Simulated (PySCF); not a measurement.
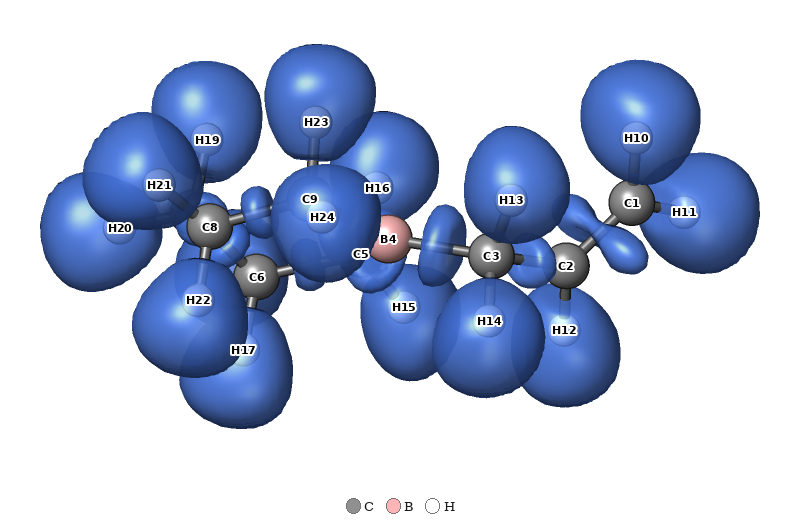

*C$_{8}$H$_{15}$B (SMILES C=CCB1CCCCC1). Isosurface of the ELF at 0.85 (blue), seen from one side. Only the valence region is drawn (cores and ρ < 0.01 e/Å³ removed).*

Geometry: GFN2-xTB.

Level of theory: PySCF, PBE0/pcSseg-1, SCF density, gas phase, non-relativistic.

```yaml
atoms:
  - { symbol: C, position_ang: [3.6158, -1.0749, -0.2441] }
  - { symbol: C, position_ang: [2.7693, -0.2604, 0.3585] }
  - { symbol: C, position_ang: [1.8589, 0.6907, -0.3468] }
  - { symbol: B, position_ang: [0.3156, 0.3183, -0.3205] }
  - { symbol: C, position_ang: [-0.2779, -0.7790, 0.6432] }
  - { symbol: C, position_ang: [-1.7622, -0.5841, 0.9780] }
  - { symbol: C, position_ang: [-2.5778, -0.2400, -0.2645] }
  - { symbol: C, position_ang: [-2.1192, 1.0832, -0.8702] }
  - { symbol: C, position_ang: [-0.6661, 1.0001, -1.3534] }
  - { symbol: H, position_ang: [3.7174, -1.0925, -1.3174] }
  - { symbol: H, position_ang: [4.2430, -1.7575, 0.3038] }
  - { symbol: H, position_ang: [2.6925, -0.2683, 1.4383] }
  - { symbol: H, position_ang: [2.2009, 0.8258, -1.3760] }
  - { symbol: H, position_ang: [1.9477, 1.6727, 0.1324] }
  - { symbol: H, position_ang: [0.2861, -0.9003, 1.5701] }
  - { symbol: H, position_ang: [-0.1675, -1.7327, 0.1124] }
  - { symbol: H, position_ang: [-1.8600, 0.2299, 1.7006] }
  - { symbol: H, position_ang: [-2.1646, -1.4871, 1.4444] }
  - { symbol: H, position_ang: [-2.4682, -1.0366, -1.0043] }
  - { symbol: H, position_ang: [-3.6358, -0.1723, 0.0011] }
  - { symbol: H, position_ang: [-2.7773, 1.3569, -1.6990] }
  - { symbol: H, position_ang: [-2.2007, 1.8669, -0.1130] }
  - { symbol: H, position_ang: [-0.6457, 0.3722, -2.2522] }
  - { symbol: H, position_ang: [-0.3359, 1.9889, -1.6806] }
```

**What do the ELF domains correspond to?**

The surface consists of three regions between bonded B–C atoms (shared pairs), six regions between bonded C–C atoms (shared pairs) and 15 regions around hydrogen nuclei.

Values along some short contacts:
C–C (1.32 Å): the ELF peaks at about 0.90 between the atoms (a multiple bond). C–B (1.58 Å): the ELF peaks at about 1 between the atoms, as expected for a shared electron pair.

Time and hardware: the PBE0/pcSseg-1 NMR shielding run behind this (24 atoms in its input) needed 3.1 min (wall time) on one thread of Intel Xeon at 2.5 GHz, with a peak memory of 0.99 GiB. The host was shared with other jobs.
